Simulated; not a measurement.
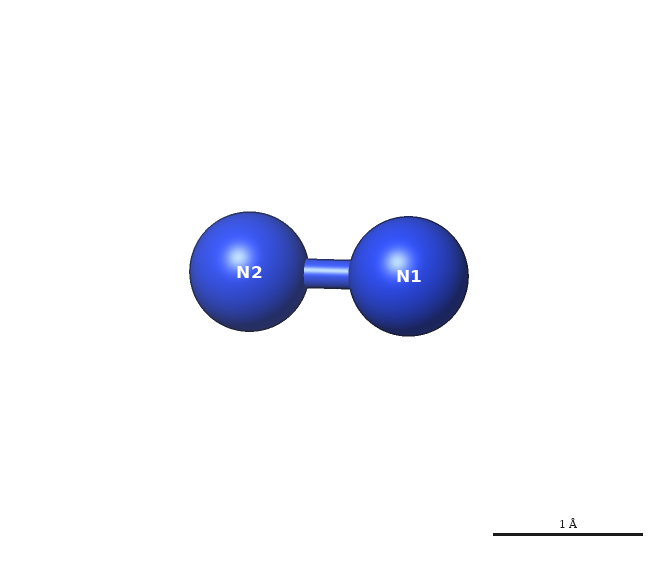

The atoms are numbered. Computed geometry: PBE0-D4/def2-TZVP optimisation. No frequency run is at hand to confirm it as a minimum.

Give the bond lengths.

| bond | length (Å) |
| --- | --- |
| N1–N2 | 1.089 |

Time and hardware: the PBE0-D4/def2-TZVP relaxation behind this (2 atoms in its input) took 1.1 s of wall time on 2 threads of Arm Neoverse V1. The host was shared, and the program was a development build.
